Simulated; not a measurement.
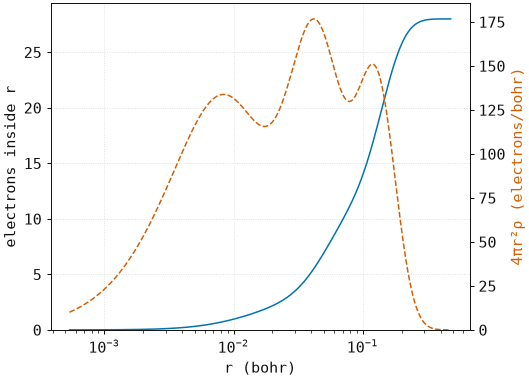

The neptunium ion Np⁶⁵⁺ in the configuration [Ar] 3d10. Level of theory: scalar-relativistic Kohn-Sham, PBEsol, spin-polarised, spherical densities, finite nucleus. Computed with the in-house radial solver.

The plot shows the number of electrons inside radius r (solid) and the radial density 4πr²ρ (dashed).

Q: Read the plot.

Answer: The count levels off at 28 electrons. Half of them lie within 0.100 bohr, 90 % within 0.191 bohr and 99 % within 0.274 bohr. The radial density has minima at 0.0173 and 0.0786 bohr, where the count stands at 1.9 and 11.1; these part the shells that the density resolves.

The run behind this took 0.13 s of wall time on one thread (processor not recorded).
